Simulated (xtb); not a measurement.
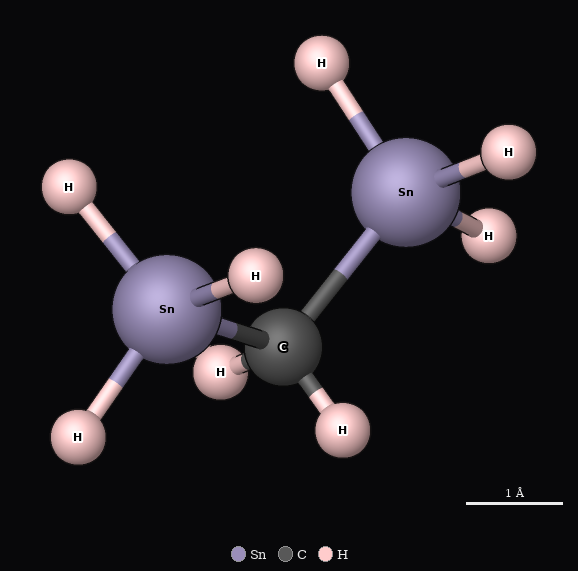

*The input geometry (ball-and-stick view, seen at a tilt). Sticks mark near contacts.*

CH8Sn2: geometry relaxation (part 1 of 5)

System: CH8Sn2.
Method: GFN1-xTB, ALPB solvent furane (xtb 6.7.1).

The geometry comes from this level: GFN2-xTB.

### What the program printed
```
* xtb version 6.7.1
   ID    Z sym.   atoms
    1   50 Sn     1, 3
    2    6 C      2
    3    1 H      4-11

           -------------------------------------------------
          |                Calculation Setup                |
           -------------------------------------------------

          program call               : xtb geom.xyz --alpb furane --gfn1 --opt vtight
          coordinate file            : geom.xyz
          omp threads                :                     1

molecular fragmentation (1/2 indicates fragments):
11111211112
# atoms in fragment 1/2:     9     2
 fragment masses (1/2) :      255.48        2.02
CMA distance (Bohr)    :   1.715
constraining FC (au)   :  0.0500
########################################################################
[WARNING] Please study the warnings concerning your input carefully
-1- prog_main_parseArguments: The use of '--gfn1' is discouraged, please use '--gfn 1' next time
########################################################################

           -------------------------------------------------
          |                 G F N 1 - x T B                 |
           -------------------------------------------------

      * Hamiltonian:
        H0-scaling (s, p, d)           1.850000    2.250000    2.000000
        zeta-weighting                 0.000000
      * Dispersion:
        s8                             2.400000
        a1                             0.630000
        a2                             5.000000
        s9                             0.000000
      * Repulsion:
        kExp                           1.500000
        rExp                           1.000000
      * Coulomb:
        alpha                          2.000000
        third order                    atomic
        anisotropic                    false
      * Halogen bond correction:
        rad-scale                      1.300000
        damping                        0.440000

      * Solvation model:               ALPB
        Solvent                        furane
        Parameter file                 internal GFN1-xTB/ALPB
        Dielectric constant                2.9400E+00
        Reference state                gsolv [1 M gas/solution]
        Free energy shift                  2.8947E-03 Eh       1.8165E+00 kcal/mol
        Temperature                        2.9815E+02 K
        Density                            9.3600E-01 kg/L
        Solvent mass                       6.8070E+01 g/mol
        Interaction kernel             P16
        Born radius scaling (c1)           1.3436E+00
        Born radii integrator          GBOBC
        Born offset                        0.0000E+00 a0       0.0000E+00 AA
        H-bond correction              true
        Ion screening                  false
        Surface tension                    1.0000E-05 Eh       1.5569E+01 dyn/cm
        Grid points                               230 per atom

          ...................................................
          :                      SETUP                      :
          :.................................................:
          :  # basis functions                  40          :
          :  # atomic orbitals                  38          :
          :  # shells                           24          :
          :  # electrons                        20          :
          :  # halogen bonds                     0          :
          :  max. iterations                   250          :
          :  Hamiltonian                  GFN1-xTB          :
          :  restarted?                      false          :
          :  GBSA solvation                   true          :
          :  PC potential                    false          :
          :  electronic temp.          300.0000000     K    :
          :  accuracy                    1.0000000          :
          :  -> integral cutoff          0.2500000E+02      :
          :  -> integral neglect         0.1000000E-07      :
          :  -> SCF convergence          0.1000000E-05 Eh   :
          :  -> wf. convergence          0.2000000E-04 e    :
          :  Broyden damping             0.4000000          :
          :  net charge                          0          :
          :  unpaired electrons                  0          :
          ...................................................

 iter      E             dE          RMSdq      gap      omega  full diag
   1    -11.4288393 -0.114288E+02  0.426E+00    6.12       0.0  T
   2    -11.4429800 -0.141406E-01  0.274E+00    6.22       1.0  T
   3    -11.4429793  0.641915E-06  0.428E-01    6.23       1.0  T
   4    -11.4431187 -0.139427E-03  0.469E-02    6.24       1.0  T
   5    -11.4431219 -0.315836E-05  0.685E-03    6.24       4.4  T
   6    -11.4431224 -0.481331E-06  0.262E-03    6.24      11.5  T
   7    -11.4431224 -0.389423E-07  0.389E-04    6.24      77.6  T
   8    -11.4431224 -0.741656E-09  0.212E-04    6.24     142.3  T
   9    -11.4431224 -0.263830E-09  0.139E-05    6.24    2170.5  T
  10    -11.4431224 -0.730083E-12  0.222E-08    6.24  100000.0  T

   *** convergence criteria satisfied after 10 iterations ***

         #    Occupation            Energy/Eh            Energy/eV
      -------------------------------------------------------------
         1        2.0000           -0.9219359             -25.0872
       ...           ...                  ...                  ...
         4        2.0000           -0.5111814             -13.9100
         5        2.0000           -0.4798819             -13.0583
         6        2.0000           -0.4709242             -12.8145
         7        2.0000           -0.4696744             -12.7805
         8        2.0000           -0.4659851             -12.6801
         9        2.0000           -0.4459582             -12.1351
        10        2.0000           -0.4289273             -11.6717 (HOMO)
        11                         -0.1997521              -5.4355 (LUMO)
        12                         -0.1643144              -4.4712
        13                         -0.1537402              -4.1835
        14                         -0.1405178              -3.8237
        15                         -0.1386732              -3.7735
       ...                                ...                  ...
        38                          1.4625303              39.7975
      -------------------------------------------------------------
                  HL-Gap            0.2291752 Eh            6.2362 eV
             Fermi-level           -0.3143397 Eh           -8.5536 eV

 SCC (total)                   0 d,  0 h,  0 min,  0.007 sec
 SCC setup                      ...        0 min,  0.000 sec (  2.799%)
 Dispersion                     ...        0 min,  0.000 sec (  0.344%)
 classical contributions        ...        0 min,  0.000 sec (  0.121%)
 integral evaluation            ...        0 min,  0.002 sec ( 24.157%)
 iterations                     ...        0 min,  0.002 sec ( 26.534%)
 molecular gradient             ...        0 min,  0.003 sec ( 45.028%)
 printout                       ...        0 min,  0.000 sec (  0.938%)

         :::::::::::::::::::::::::::::::::::::::::::::::::::::
         ::                     SUMMARY                     ::
         :::::::::::::::::::::::::::::::::::::::::::::::::::::
         :: total energy             -11.371374127390 Eh    ::
         :: total w/o Gsasa/hb       -11.364442764138 Eh    ::
         :: gradient norm              0.014174078898 Eh/a0 ::
         :: HOMO-LUMO gap              6.236174489175 eV    ::
         ::.................................................::
         :: SCC energy               -11.443122424585 Eh    ::
         :: -> electrostatic           0.000742456469 Eh    ::
         :: -> Gsolv                  -0.007129918304 Eh    ::
         ::    -> Gelec               -0.000198555053 Eh    ::
         ::    -> Gsasa               -0.009826048665 Eh    ::
         ::    -> Ghb                 -0.000000036474 Eh    ::
         ::    -> Gshift               0.002894721888 Eh    ::
         :: repulsion energy           0.075317950101 Eh    ::
         :: dispersion energy         -0.003569652906 Eh    ::
         :: halogen bond corr.         0.000000000000 Eh    ::
         :: add. restraining           0.000000000000 Eh    ::
         :: total charge               0.000000000000 e     ::
         :::::::::::::::::::::::::::::::::::::::::::::::::::::

      -----------------------------------------------------------
     |                   =====================                   |
     |                        A N C O P T                        |
     |                   =====================                   |
     |               Approximate Normal Coordinate               |
     |                Rational Function Optimizer                |
      -----------------------------------------------------------
      -----------------------------------------------------------
     |                   =====================                   |
     |                        A N C O P T                        |
     |                   =====================                   |
     |               Approximate Normal Coordinate               |
     |                Rational Function Optimizer                |
      -----------------------------------------------------------

          ...................................................
          :                      SETUP                      :
          :.................................................:
          :   optimization level         verytight          :
          :   max. optcycles                   220          :
          :   ANC micro-cycles                  20          :
          :   degrees of freedom                27          :
          :.................................................:
          :   RF solver                   davidson          :
          :   write xtbopt.log                true          :
          :   linear?                        false          :
          :   energy convergence         0.1000000E-06 Eh   :
          :   grad. convergence          0.2000000E-03 Eh/α :
          :   maxmium RF displ.          1.0000000          :
          :   Hlow (freq-cutoff)         0.1000000E-01      :
          :   Hmax (freq-cutoff)         5.0000000          :
          :   S6 in model hess.         20.0000000          :
          ...................................................

generating ANC from exact Hessian ...
Using Lindh-Hessian (1995)
 Shifting diagonal of input Hessian by    1.0232130534628028E-002
 Lowest  eigenvalues of input Hessian
    0.000000    0.010000    0.000000    0.000000    0.000000    0.000000
    0.000000    0.010258    0.010376    0.011912    0.011971    0.011985
    0.011991    0.013346    0.013365    0.013774    0.013811    0.014148
 Highest eigenvalues
    0.255521    0.258638    0.259535    0.305552    0.827377    1.010016

........................................................................
.............................. CYCLE    1 ..............................
........................................................................

 iter      E             dE          RMSdq      gap      omega  full diag
   1    -11.4431224 -0.114431E+02  0.467E-09    6.24       0.0  T
   2    -11.4431224 -0.106581E-13  0.219E-09    6.24  100000.0  T
   3    -11.4431224  0.888178E-14  0.973E-10    6.24  100000.0  T
     SCC iter.                  ...        0 min,  0.001 sec
     gradient                   ...        0 min,  0.003 sec
 * total energy  :   -11.3713741 Eh     change        0.1421085E-13 Eh
   gradient norm :     0.0141741 Eh/α   predicted     0.0000000E+00 (-100.00%)
   displ. norm   :     0.3349605 α      lambda       -0.2608548E-02
   maximum displ.:     0.2363540 α      in ANC's #2, #12, #7, ...

........................................................................
.............................. CYCLE    2 ..............................
........................................................................

 iter      E             dE          RMSdq      gap      omega  full diag
   1    -11.4448846 -0.114449E+02  0.214E-01    6.14       0.0  T
   2    -11.4453771 -0.492463E-03  0.839E-02    6.14       1.0  T
   3    -11.4453943 -0.172164E-04  0.337E-02    6.13       1.0  T
   4    -11.4453961 -0.173157E-05  0.770E-03    6.13       3.9  T
   5    -11.4453961 -0.361172E-07  0.133E-03    6.13      22.6  T
   6    -11.4453961 -0.312042E-08  0.197E-04    6.13     152.8  T
   7    -11.4453961 -0.708873E-10  0.416E-05    6.13     725.6  T
     SCC iter.                  ...        0 min,  0.001 sec
     gradient                   ...        0 min,  0.003 sec
 * total energy  :   -11.3720815 Eh     change       -0.7074192E-03 Eh
   gradient norm :     0.0101179 Eh/α   predicted    -0.1450614E-02 ( 105.06%)
   displ. norm   :     0.2591686 α      lambda       -0.1445598E-02
   maximum displ.:     0.1817655 α      in ANC's #2, #9, #12, ...

........................................................................
.............................. CYCLE    3 ..............................
........................................................................

 iter      E             dE          RMSdq      gap      omega  full diag
   1    -11.4474320 -0.114474E+02  0.947E-02    6.31       0.0  T
   2    -11.4475021 -0.701361E-04  0.254E-02    6.31       1.2  T
   3    -11.4475046 -0.253109E-05  0.101E-02    6.31       3.0  T
   4    -11.4475049 -0.225061E-06  0.264E-03    6.31      11.4  T
   5    -11.4475049 -0.283505E-08  0.356E-04    6.31      84.6  T
   6    -11.4475049 -0.183718E-09  0.784E-05    6.31     384.5  T
   7    -11.4475049 -0.939337E-11  0.406E-06    6.31    7420.4  T
     SCC iter.                  ...        0 min,  0.001 sec
     gradient                   ...        0 min,  0.003 sec
 * total energy  :   -11.3730333 Eh     change       -0.9517888E-03 Eh
   gradient norm :     0.0058498 Eh/α   predicted    -0.7713484E-03 ( -18.96%)
   displ. norm   :     0.2915006 α      lambda       -0.8375641E-03
   maximum displ.:     0.2815723 α      in ANC's #2, #9, #12, ...
```

Run time: the xtb run behind this (11 atoms in its input) took 0.17 s (wall time) on one thread of Intel Xeon 6975P-C (Granite Rapids). Command: `xtb geom.xyz --alpb furane --gfn1 --opt vtight | tee out.txt`. The host was shared, so the time is rough.
